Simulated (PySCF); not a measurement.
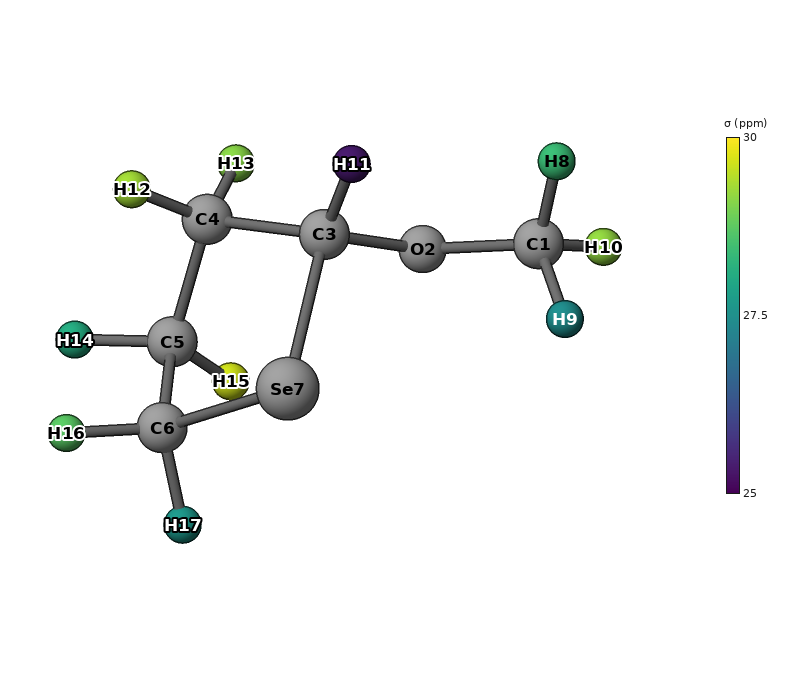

Atoms are coloured by their isotropic NMR shieldings (H only, the others grey). Geometry: a frame of a GFN2-xTB molecular-dynamics simulation, not a minimum. Level of theory: GIAO PBE0/pcSseg-1 NMR shielding, non-relativistic, gas phase (PySCF 2.14.0).

List the isotropic NMR shieldings of the H atoms.

```tsv
atom	σ (ppm)
H8	28.40
H9	27.45
H10	29.18
H11	25.36
H12	29.31
H13	29.12
H14	28.10
H15	29.64
H16	28.72
H17	27.67
```

Time and hardware: the PBE0/pcSseg-1 NMR shielding run behind this (17 atoms in its input) took 80 s of wall time on one thread (processor not recorded).
